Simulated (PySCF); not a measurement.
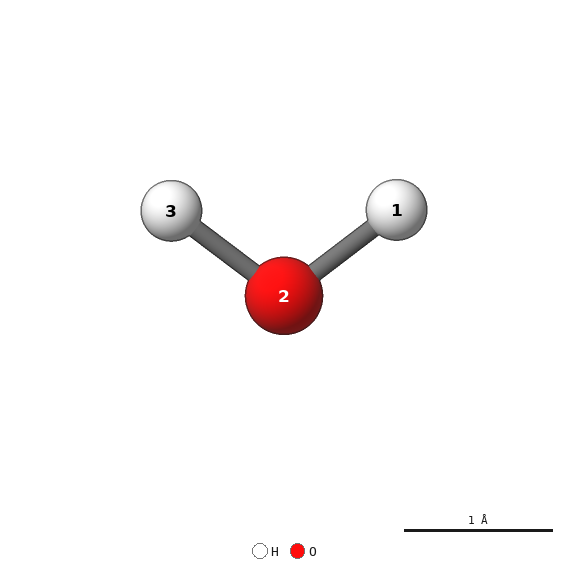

Atoms carry their numbers in the input. Computed geometry: PBE0-D4/def2-TZVP optimisation. No frequency run is at hand to confirm it as a minimum.

Describe the coordination of atom 2.

O2 has 2 neighbours (H1 at 0.96, H3 at 0.96 Å); the arrangement is bent.

Run time: the PBE0-D4/def2-TZVP relaxation behind this (3 atoms in its input) took 1.5 s (wall time) on 4 threads of Arm Neoverse V2. The host was shared, so the time is rough.
